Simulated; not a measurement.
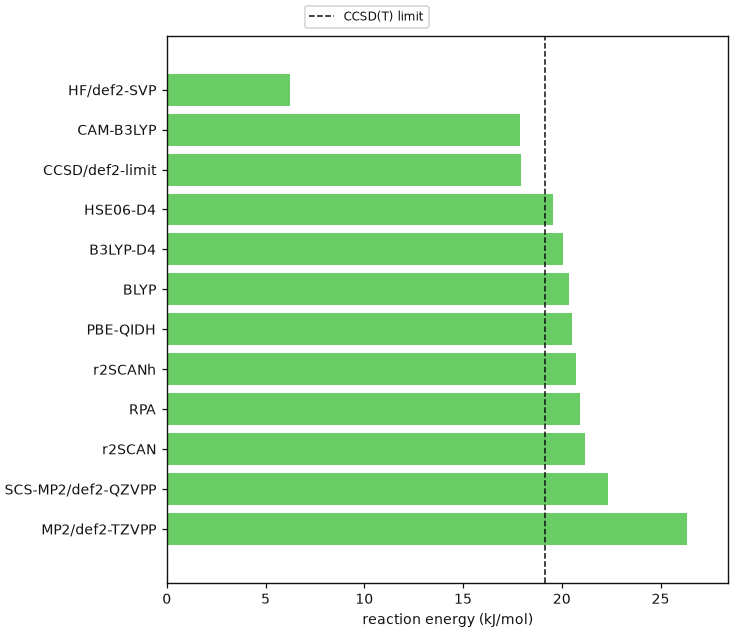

Electronic reaction energy of ZnNH₃S ([NH2][Zn][SH]) + C₂H₅CdF (C[CH2][Cd][F]) → C₂H₇NZn (C[CH2][Zn][NH2]) + CdHSF ([F][Cd][SH]) (SMILES in brackets) at several levels (functionals in def2-TZVPP unless a basis is named), isolated molecules at PBE0-D4 triple-zeta geometries, minima by their frequencies, no zero-point or thermal terms. The line is frozen-core CCSD(T) at the basis limit (MP2 extrapolated from triple and quadruple zeta, plus CCSD(T) less MP2 in a smaller set). Choice of cores on heavy atoms: Zn/Cu 3s3p. PBE-QIDH and RPA hold a correlation term that converges slowly with the basis, so part of the distance to the limit is basis error. No dispersion term is added to CAM-B3LYP, BLYP, PBE-QIDH, r2SCANh and r2SCAN. The distance of HF/def2-SVP, SCS-MP2/def2-QZVPP and MP2/def2-TZVPP to the limit includes basis error. Core potentials past Kr.

Which level comes closest to the line (CCSD(T) limit), and which misses most?

Answer. Closest HSE06-D4 (19.6 kJ/mol), against 19.1 kJ/mol; farthest HF/def2-SVP (6.2 kJ/mol).

What range do the values span, the line included?

Answer. From 6.2 kJ/mol (HF/def2-SVP) to 26.3 kJ/mol (MP2/def2-TZVPP).

Note: no scalar relativity up to krypton; outer-core shells are correlated without core-valence functions, which makes the correlated values less sure; one conformer of each flexible molecule.
